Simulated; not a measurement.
## The substitutional impurity O_N in GaN (F-43m) at charge +1

One charge state (+1) of a substitutional impurity in GaN (F-43m), run in a cell of 54 host atoms with 1 N taken out and 1 O put in.

Calculated with an electronic-structure code; plane-wave PAW DFT, r2SCAN; relaxation of all atoms of a supercell at fixed charge in a uniform background; PAW set soft_1.

**1. The starting structure**

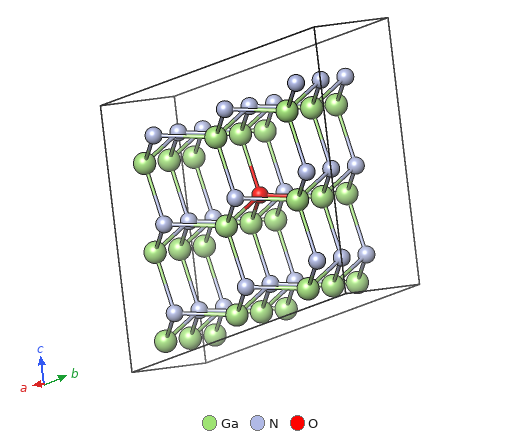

Start, viewed slightly off an axis; gallium green, nitrogen light blue, oxygen red.

The cell holds 54 atoms: 27 Ga, 26 N and 1 O. Its edges and angles: a = 9.542 Å, b = 9.542 Å, c = 9.542 Å, α = 60.0°, β = 60.0°, γ = 60.0°. It derives from GaN (space group F-43m). Nearest the centre at fractional (0.417, 0.417, 0.417): O28 at 0.00 Å, Ga29 at 1.95 Å, Ga45 at 1.95 Å, Ga33 at 1.95 Å, Ga27 at 1.95 Å, N46 at 3.18 Å, N34 at 3.18 Å, N16 at 3.18 Å. The cell carries charge +1.

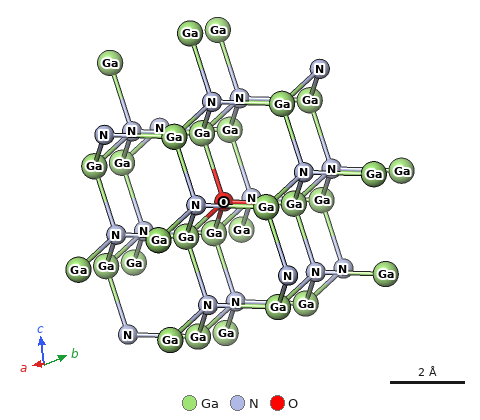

The atoms within 5 Å of the centre.

As a file:

```xyz
54
Lattice="0.0000 6.7473 6.7473 6.7473 0.0000 6.7473 6.7473 6.7473 0.0000" Properties=species:S:1:pos:R:3 pbc="T T T"
Ga    0.0000    0.0000    0.0000
N     1.1245    1.1245    1.1245
Ga    2.2491    2.2491    0.0000
N     3.3736    3.3736    1.1245
Ga    4.4982    4.4982    0.0000
N     5.6227    5.6227    1.1245
Ga    2.2491    0.0000    2.2491
N     3.3736    1.1245    3.3736
Ga    4.4982    2.2491    2.2491
N     5.6227    3.3736    3.3736
Ga    6.7473    4.4982    2.2491
N     7.8718    5.6227    3.3736
Ga    4.4982    0.0000    4.4982
N     5.6227    1.1245    5.6227
Ga    6.7473    2.2491    4.4982
N     7.8718    3.3736    5.6227
Ga    8.9964    4.4982    4.4982
N    10.1209    5.6227    5.6227
Ga    0.0000    2.2491    2.2491
N     1.1245    3.3736    3.3736
Ga    2.2491    4.4982    2.2491
N     3.3736    5.6227    3.3736
Ga    4.4982    6.7473    2.2491
N     5.6227    7.8718    3.3736
Ga    2.2491    2.2491    4.4982
N     3.3736    3.3736    5.6227
Ga    4.4982    4.4982    4.4982
O     5.6227    5.6227    5.6227
Ga    6.7473    6.7473    4.4982
N     7.8718    7.8718    5.6227
Ga    4.4982    2.2491    6.7473
N     5.6227    3.3736    7.8718
Ga    6.7473    4.4982    6.7473
N     7.8718    5.6227    7.8718
Ga    8.9964    6.7473    6.7473
N    10.1209    7.8718    7.8718
Ga    0.0000    4.4982    4.4982
N     1.1245    5.6227    5.6227
Ga    2.2491    6.7473    4.4982
N     3.3736    7.8718    5.6227
Ga    4.4982    8.9964    4.4982
N     5.6227   10.1209    5.6227
Ga    2.2491    4.4982    6.7473
N     3.3736    5.6227    7.8718
Ga    4.4982    6.7473    6.7473
N     5.6227    7.8718    7.8718
Ga    6.7473    8.9964    6.7473
N     7.8718   10.1209    7.8718
Ga    4.4982    4.4982    8.9964
N     5.6227    5.6227   10.1209
Ga    6.7473    6.7473    8.9964
N     7.8718    7.8718   10.1209
Ga    8.9964    8.9964    8.9964
N    10.1209   10.1209   10.1209
```

Known beforehand: the electronic dielectric constant, 6.00, and the static one, 10.56, computed on the host (DFPT, PBEsol, on the r2SCAN cell), and a cell off the functional's own equilibrium shifts the ionic part.

The cell's shortest repeat is 9.5 Å.

**2. Relaxation, r2SCAN**

Each atom starts 0.05 Å or so off its site in a random direction: a symmetric start keeps its symmetry, and would miss off-centre moves and Jahn–Teller distortions. Forces are taken on a 2×2×2 shifted mesh. The cell holds 1 electron fewer than the neutral one, with a uniform background that keeps it neutral on the whole.

Contents of qp1.relax/input.yaml:

```yaml
crystal:
  lattice:
    - [0.0, 2.24909694, 2.24909694]
    - [2.24909694, 0.0, 2.24909694]
    - [2.24909694, 2.24909694, 0.0]
  atoms:
    - { symbol: Ga, position: [0.0, 0.0, 0.0] }
    - { symbol: "N", position: [0.25, 0.25, 0.25] }
  supercell: [3, 3, 3]
  defects: [{ substitution: { at: 27, symbol: O } }]
total_charge: 1
basis:
  ecutwfc: 500
  xc_grid: 2
hamiltonian:
  xc: r2scan
  pseudopotentials: { kind: paw, paw: { folder: soft_1 } }
kpoints:
  mp_grid: { grid: [2, 2, 2], shift: [0.5, 0.5, 0.5] }
scf:
  occupations: { method: fixed }
  max_iter: 100
output:
  forces: true
  charged_corrections:
    epsilon: 6.0
    static_epsilon: 10.56
    defect_position: [0.416667, 0.416667, 0.416667]
relax:
  f_tol: 0.02
  max_steps: 60
  random_displacement: { amplitude: 0.05, seed: 314 }
checkpoint:
  write: "../qp1.relax.run"
  compress: false
  write_wavefunctions: false
  write_every: 100000
```

The run is started by

```bash
dft run input.yaml --threads 8 --pin off --max-ram 18841MiB --backend cpu --events-out ev --progress --plain --runs-dir out
```

Numbers of over 12 decimals in the logs are rounded to 6 here.

The program printed:

```text
[... repeated set-up lines and file paths are left out, and long positions are rounded to six places ...]
Engine: dft, aarch64-unknown-linux-gnu
Pseudopotentials: kind: paw
Pseudopotential: Ga, paw, valence charge 13, recommended cutoff 500 eV (meta_gga), soft_1/Ga.paw
Pseudopotential: N, paw, valence charge 5, recommended cutoff 500 eV (meta_gga), soft_1/N.paw
Pseudopotential: O, paw, valence charge 6, recommended cutoff 500 eV (meta_gga), soft_1/O.paw
Functional definition: r2SCAN
  parameter k0 = 0.174
  parameter k1 = 0.065
  parameter a1 = 4.9479
  exchange = r2scan_x(k0 = k0, k1 = k1, a1 = a1)
  correlation = r2scan_c
Crystal: 54 atoms, lattice volume = 614.353 Å³
Basis set: ecut = 500 eV, 15593 PW (Γ), exchange–correlation on 144×144×144 points (8 copies of the dense FFT grid, shifted against one another)
Bands: 297, of which v1, the nominal top of the filled ones, is band 243 counted from 1 (242 counted from 0)
Symmetry: 1 space group operations
k-points: 4 of 8 (time reversal used)
Non-local potential: Ga, projectors of the file, l = 0: 2, l = 1: 2, l = 2: 3, l = 3: 1
Non-local potential: N, projectors of the file, l = 0: 2, l = 1: 2, l = 2: 1
Non-local potential: O, projectors of the file, l = 0: 2, l = 1: 2, l = 2: 1
PAW form: soft (Blöchl's): semilocal exchange-correlation on the pseudo side does not see the compensation charge
PAW frozen core: Ga, regenerated for the run's functional (the file was generated under x = pbe(κ = 0.804, μ = 0.219515), c = pbe(β = 0.066725))
PAW frozen core: N, regenerated for the run's functional (the file was generated under x = pbe(κ = 0.804, μ = 0.219515), c = pbe(β = 0.066725))
PAW frozen core: O, regenerated for the run's functional (the file was generated under x = pbe(κ = 0.804, μ = 0.219515), c = pbe(β = 0.066725))
PAW one-centre angular grid: Ga, 590 points (default); XC on 160 Gauss nodes
PAW one-centre angular grid: N, 302 points (default); XC on 160 Gauss nodes
PAW one-centre angular grid: O, 302 points (default); XC on 160 Gauss nodes
Initial density: superposition of atomic densities (chi_scale 0.1, normalization cell, long waves kept (reshape's long-wave potential 0.19 eV rms))
Initial wavefunctions: pseudopotential atomic-orbital guess
Functional: x = r2scan, c = r2scan; τ floored in thin density (d = 2e-4 eV/Å³)
SCF iter   1: F=—  HF=-112972.975240 eV  |F-HF|=—  |Δ(HF+E_count)|=         —  Δρ=1.25e-1  dr2=8.04e1  dr2_τ=7.78e0  ethr=3.10e-3  ⟨swp⟩=4.0  Hψ=3122  notcnv=0  defer=201
preconditioner: auto → Resta (q_TF=auto, 2.624 Å⁻¹)  ε∞=4.4  [insulator: Δε(μ)=3.172 eV  Ē_g=18.039 eV  n_scr=168 (ndim 8)  ℏωp=33.0 eV  f_vac=0.000  ε∞_Penn≈4.4]
SCF iter   2: F=—  HF=-112954.954119 eV  |F-HF|=—  |Δ(HF+E_count)|=    1.80e1  Δρ=5.47e-2  dr2=1.11e1  dr2_τ=1.21e0  ethr=3.10e-3  ⟨swp⟩=3.0  Hψ=2297  notcnv=0  defer=205
SCF iter   3: F=—  HF=-112955.241504 eV  |F-HF|=—  |Δ(HF+E_count)|=   2.87e-1  Δρ=2.05e-2  dr2=2.13e0  dr2_τ=1.56e-1  ethr=2.28e-3  ⟨swp⟩=2.0  Hψ=1974  notcnv=0  defer=204
SCF iter   4: F=—  HF=-112955.067526 eV  |F-HF|=—  |Δ(HF+E_count)|=   1.74e-1  Δρ=6.91e-3  dr2=2.34e-1  dr2_τ=3.11e-2  ethr=4.39e-4  ⟨swp⟩=3.0  Hψ=2056  notcnv=0  defer=208
SCF iter   5: F=—  HF=-112955.074652 eV  |F-HF|=—  |Δ(HF+E_count)|=   7.13e-3  Δρ=2.99e-3  dr2=3.16e-2  dr2_τ=2.30e-3  ethr=4.82e-5  ⟨swp⟩=3.0  Hψ=2281  notcnv=0  defer=208
SCF iter   6: F=—  HF=-112955.088258 eV  |F-HF|=—  |Δ(HF+E_count)|=   1.36e-2  Δρ=5.53e-4  dr2=1.83e-3  dr2_τ=5.47e-5  ethr=6.51e-6  ⟨swp⟩=2.0  Hψ=1969  notcnv=0  defer=208
SCF iter   7: F=—  HF=-112955.087915 eV  |F-HF|=—  |Δ(HF+E_count)|=   3.43e-4  Δρ=1.83e-4  dr2=1.79e-4  dr2_τ=7.49e-6  ethr=3.77e-7  ⟨swp⟩=2.0  Hψ=1969  notcnv=0  defer=208
SCF iter   8: F=—  HF=-112955.087920 eV  |F-HF|=—  |Δ(HF+E_count)|=   5.07e-6  Δρ=6.22e-5  dr2=1.76e-5  dr2_τ=9.93e-7  ethr=3.68e-8  ⟨swp⟩=2.0  Hψ=1961  notcnv=0  defer=208
SCF iter   9: F=-112955.087929 eV  HF=-112955.087935 eV  |F-HF|=5.55e-6  |Δ(HF+E_count)|=   1.45e-5  Δρ=3.36e-5  dr2=6.88e-6  dr2_τ=1.00e-6  ethr=2.06e-9  ⟨swp⟩=3.8  Hψ=3183  notcnv=0
SCF 1 converged in 9 iterations: F = -112955.087929 eV  dr2 = 6.88e-6
  greatest PAW one-centre occupation: 0.995 electrons in one spin orbital (limit 2), on the Ga atom at site 32 (counted from 0), in its partial waves of l = 2
relax step   1: F+E_penalty+E_count = -112955.08792908 eV  Δ(F+E_penalty+E_count) = +0.000e0 eV  max|allowed force component| = 1.821e0 eV/Å  Δτ_max = 0.0000 Å  (9 SCF iters, dr2 threshold 1.00e-5 eV, accepted)
[... the SCF cycles and remarks between the steps are left out from here to the last step ...]
relax step   2: F+E_penalty+E_count = -112956.16158136 eV  Δ(F+E_penalty+E_count) = -1.074e0 eV  max|allowed force component| = 9.363e-1 eV/Å  Δτ_max = 0.0729 Å  (6 SCF iters, dr2 threshold 1.00e-4 eV, accepted)
relax step   3: F+E_penalty+E_count = -112956.49193923 eV  Δ(F+E_penalty+E_count) = -3.304e-1 eV  max|allowed force component| = 1.749e-2 eV/Å  Δτ_max = 0.0390 Å  (6 SCF iters, dr2 threshold 5.48e-5 eV, accepted)
iter 1 solved again at ethr=4.13e-9 eV; its pass at ethr=3.10e-3 eV (dr2=2.00e-5 eV) is discarded
SCF iter   1: F=—  HF=-112956.491948 eV  |F-HF|=—  |Δ(HF+E_count)|=         —  Δρ=5.89e-5  dr2=2.01e-5  dr2_τ=1.50e-6  ethr=4.13e-9  ⟨swp⟩=1.0  Hψ=2639  notcnv=0  defer=207
SCF iter   2: F=—  HF=-112956.491946 eV  |F-HF|=—  |Δ(HF+E_count)|=   1.87e-6  Δρ=2.83e-5  dr2=5.45e-6  dr2_τ=2.81e-7  ethr=4.13e-9  ⟨swp⟩=2.0  Hψ=1961  notcnv=0  defer=208
SCF iter   3: F=—  HF=-112956.491946 eV  |F-HF|=—  |Δ(HF+E_count)|=   5.02e-7  Δρ=1.52e-5  dr2=1.61e-6  dr2_τ=5.13e-8  ethr=1.12e-9  ⟨swp⟩=3.0  Hψ=2034  notcnv=0  defer=208
SCF iter   4: F=-112956.491947 eV  HF=-112956.491947 eV  |F-HF|=3.14e-8  |Δ(HF+E_count)|=   3.56e-7  Δρ=3.11e-6  dr2=5.12e-8  dr2_τ=5.05e-9  ethr=2.06e-11  ⟨swp⟩=2.0  Hψ=4137  notcnv=0
SCF 4 converged in 4 iterations: F = -112956.491947 eV  dr2 = 5.12e-8
relax step   4: F+E_penalty+E_count = -112956.49194659 eV  Δ(F+E_penalty+E_count) = -7.360e-6 eV  max|allowed force component| = 1.846e-2 eV/Å  Δτ_max = 0.0000 Å  (4 SCF iters, accepted)
NSCF: frozen V_eff on 4 k-points
the band table was solved once a step of the walk had ended and its energy, with any forces and stress, was formed, with the checks that follow a solve (4663 applications of the Hamiltonian). They found nothing against the state; [...]
iter 1 solved again at ethr=1.05e-11 eV; its pass at ethr=3.10e-3 eV (dr2=5.12e-8 eV) is discarded
SCF iter   1: F=—  HF=-112956.491947 eV  |F-HF|=—  |Δ(HF+E_count)|=         —  Δρ=3.11e-6  dr2=5.12e-8  dr2_τ=5.06e-9  ethr=1.05e-11  ⟨swp⟩=1.0  Hψ=3304  notcnv=0
SCF iter   2: F=-112956.491947 eV  HF=-112956.491947 eV  |F-HF|=3.10e-9  |Δ(HF+E_count)|=   6.65e-9  Δρ=1.51e-6  dr2=1.35e-8  dr2_τ=6.57e-10  ethr=1.05e-11  ⟨swp⟩=3.2  Hψ=3145  notcnv=0
SCF 5 converged in 2 iterations: F = -112956.491947 eV  dr2 = 1.35e-8
NSCF: frozen V_eff on 4 k-points
the band table was solved once a step of the walk had ended and its energy, with any forces and stress, was formed, with the checks that follow a solve (3598 applications of the Hamiltonian). They found nothing against the state; [...]
SCF converged after 2 iterations
Free energy (F): -112956.491947 eV
Harris-Foulkes:  -112956.491947 eV  (|F-HF|=3.10e-9)
Internal energy: -112956.491947 eV  (E = F + TS)
E sigma→0 (E₀):  -112956.491947 eV
Fermi energy:    9.333955 eV
--- Per-component energies (eV) ---
  E_band       = -431.808175
  E_kinetic    = 6518.783887
  E_local      = -38280.014803  (includes V_loc(G=0)·N_el)
  E_nonlocal   = -1415.991483
  E_hartree    = 24277.302317
  E_xc         = -3129.613955
  E_vxc        = -3784.507570  (∫ρ·V_xc dr)
  E_paw        = -57853.185029  (= ΣΔE_a)
  E_vpaw       = -12231.695888  (= ΣTr[D̂ρ^β])
  E_aug_tail   = 0.000707  (compensation charges beyond the density's cutoff)
  E_vtau       = 207.011837  (kinetic-family band-sum trace: ∫τ·v_τ [+ j·A + Jᵃ·Aᵃ] dr)
  E_ewald      = -43055.340196
  E_core_change = -18.433390  (= ΣΔE_core)
  E_smearing   = -0.000000  (= −TS)
  E_closure    = -0.000000  (closes the sum)
  E_deformation_potential = 18.069156  (in the stress; not in F)
  Σ components = -112956.491947   (vs F -112956.491947, Δ=0.00e0)
--- Forces (eV/Å), atoms counted from 1 ---
  atom   1  Ga    -0.00213329     0.00148620    -0.00653744
  atom   2  N      0.00008485     0.00047104     0.00322063
  [... 9 atoms left out ...]
  atom  12  N     -0.00393240    -0.00059755     0.00185908
  [... 3 atoms left out ...]
  atom  16  N     -0.00726307     0.00088418     0.00404108
  [... 10 atoms left out ...]
  atom  27  Ga    -0.00052540    -0.00055419    -0.00224270
  atom  28  O     -0.01059322    -0.00479221     0.01181590
  atom  29  Ga     0.01840538     0.01034346    -0.00964884
  atom  30  N     -0.00066978    -0.00129220    -0.00423384
  [... 2 atoms left out ...]
  atom  33  Ga     0.00255135     0.00029519    -0.00316144
  atom  34  N     -0.00015406     0.00086071     0.00056803
  [... 10 atoms left out ...]
  atom  45  Ga     0.00348369    -0.00634769    -0.00374554
  atom  46  N      0.00208887    -0.00072475     0.00180058
  [... 8 atoms left out ...]
  max |Σ_I F_I| component: 7.31e-3 eV/Å
--- Charged-cell corrections in eV (Makov–Payne, q = +1.000 e, ε = 10.560) ---
  F (periodic)     = -112956.491947  (uncorrected; the corrections below are reported, never added to it)
  E_corr1          = +0.231646  (monopole, q²α_M/2εL)
  F Makov-Payne    = -112956.260301  (F + E_corr1; no measured alignment; for a localised charge, not one spread in a band: unchecked)
  no potential alignment in this run, which stands beside a crystal: run the host's input off dft write-host-input, and read the two finished runs by dft place-levels (neither reads a slab, a wire or a sheet, whose cell leaves a vacuum)
--- Band table (eV) ---
  k-point 0: bands = ["-10.7847", "-7.2223", "-6.7817", "-6.6218", [... 289 left out ...] "18.6205", "18.8383", "18.9760", "20.0586"]
  k-point 1: bands = ["-10.7845", "-7.0470", "-6.8987", "-6.7556", [... 289 left out ...] "18.4846", "18.4987", "19.1489", "19.3185"]
  [... further k-points left out ...]
--- Relaxed structure (4 steps of the walk, 4 accepted, 0 SCFs on fresh bases) ---
  F+E_penalty+E_count = -112956.49194659 eV   max|allowed force component| = 1.846e-2 eV/Å
  atoms:
    - { symbol: Ga, position: [-0.001218, 0.000331, -0.000300] }
    - { symbol: N, position: [0.082212, 0.083707, 0.083230] }
    [... 9 atoms left out ...]
    - { symbol: N, position: [0.082820, 0.417425, 0.748678] }
    [... 3 atoms left out ...]
    - { symbol: N, position: [0.082659, 0.749095, 0.417084] }
    [... 10 atoms left out ...]
    - { symbol: Ga, position: [0.328838, 0.330232, 0.329714] }
    - { symbol: O, position: [0.415556, 0.417001, 0.416718] }
    - { symbol: Ga, position: [0.328984, 0.330198, 0.676829] }
    - { symbol: N, position: [0.416170, 0.417466, 0.748549] }
    [... 2 atoms left out ...]
    - { symbol: Ga, position: [0.328758, 0.677596, 0.329758] }
    - { symbol: N, position: [0.416043, 0.749117, 0.417033] }
    [... 10 atoms left out ...]
    - { symbol: Ga, position: [0.676261, 0.330159, 0.329799] }
    - { symbol: N, position: [0.747720, 0.417484, 0.417058] }
    [... 8 atoms left out ...]
```

Wall time 2.1 min (8 threads of Arm Neoverse V2, shared host); peak memory 4.8 GiB; 16 min of CPU time.

Relaxation path:

```csv
step,energy less that of the first step (eV),largest force component (eV/Å)
1,0.0000,1.8214
2,-1.0737,0.9363
3,-1.4040,0.0175
4,-1.4040,0.0185
```

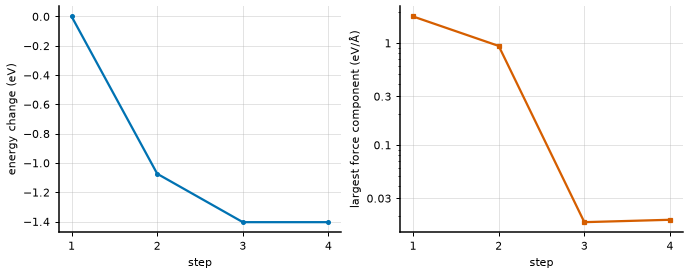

Energy and largest force along the relaxation.

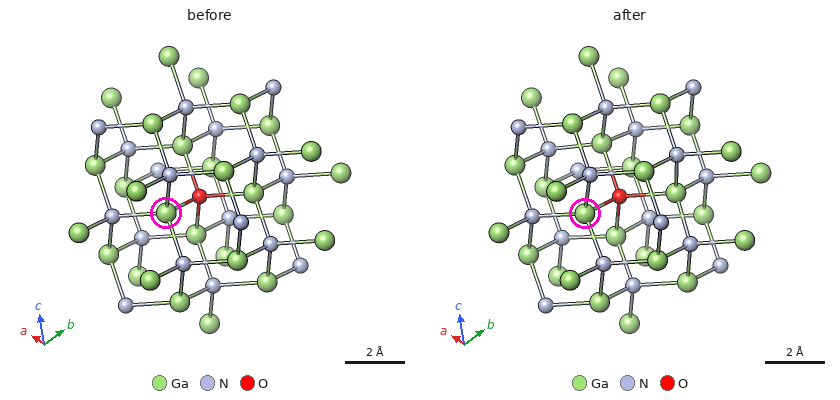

Before and after: the atoms that start within 5 Å of the centre. Ga45, which moves most, is ringed if it is among them.

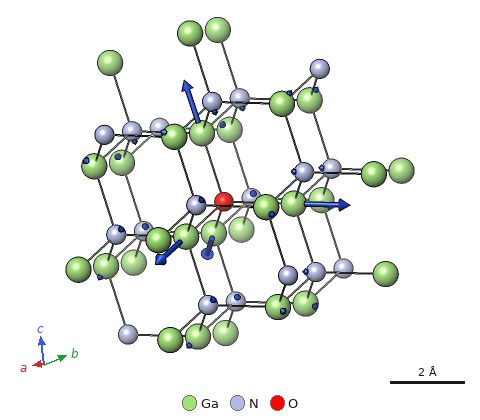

Displacements in the relaxation from the typed sites near the centre, exaggerated, the mean shift taken out; the longest in the cell stands for 0.08 Å.

The atoms that moved most (Å, from the sites as typed, ahead of the random displacement, the mean shift of all atoms taken out):

| atom | dx | dy | dz | length |
| --- | --- | --- | --- | --- |
| Ga45 | -0.047 | 0.048 | 0.048 | 0.083 |
| Ga33 | 0.048 | -0.048 | 0.047 | 0.082 |
| Ga27 | -0.047 | -0.047 | -0.047 | 0.082 |
| Ga29 | 0.045 | 0.047 | -0.046 | 0.080 |
| Ga41 | 0.001 | 0.011 | 0.001 | 0.012 |
| Ga47 | -0.001 | 0.011 | -0.001 | 0.011 |
| Ga15 | -0.001 | -0.011 | 0.000 | 0.011 |
| Ga31 | 0.002 | -0.011 | -0.001 | 0.011 |

The largest force component ends at 0.0185 eV/Å, within the tolerance of 0.02 eV/Å. The energy fell by 1.40 eV, counted from the randomly displaced start.

Neighbours of O28 at the end:

```csv
atom,distance (Å)
Ga29,2.027
Ga27,2.029
Ga33,2.030
Ga45,2.031
N12,3.171
N30,3.172
N10,3.172
N24,3.172
N22,3.172
N44,3.173
N16,3.173
N40,3.173
N34,3.173
N32,3.173
N26,3.173
N46,3.173
```

**3. Results**

```yaml
charge: +1
total_moment: none, the run has no spin polarisation
energy_gained_in_the_first_finished_relaxation_of_this_state_as_set_up: 1.40 eV, from the randomly displaced start
largest_displacement_from_the_ideal_sites: 0.08 Å
neighbours_of_o28: Ga 2.03, Ga 2.03, Ga 2.03, Ga 2.03, N 3.17, N 3.17, N 3.17, N 3.17, N 3.17, N 3.17, N 3.17, N 3.17, N 3.17, N 3.17 Å
move_of_o28_off_its_site: 0.00 Å
```

**Reading.** At charge +1 the cell relaxes by 1.40 eV from its start (a figure that depends in part on that start) in its first finished relaxation; after the last one (r2SCAN) atoms stand up to 0.08 Å from the ideal sites. The energy fell by 1.404 eV from the randomly displaced start; against the sites as typed, Ga45 ends farthest off, by 0.08 Å, once the mean shift is taken out. The character of the states at the filling edge was not obtained, because no run with that analysis finished for this charge. Keep in mind: r2SCAN makes the gap too small and tends to spread out bound carriers.

[Logs are printed without paths, hosts, clocks, repeated set-up lines and the standing remarks that a program may print on its own settings, such as how far it seeks lower states.]

[Hosts, paths, dates, database ids (printed as entryN), source tags and the programs' standing remarks are cut or masked in the printed files.]

[A defect's name tells the site on which it was built; relaxed atoms can leave that site.]

[For some hosts the program warned that the k-mesh of the response run may be too coarse for force constants and the static dielectric constant; such warnings are not shown here.]
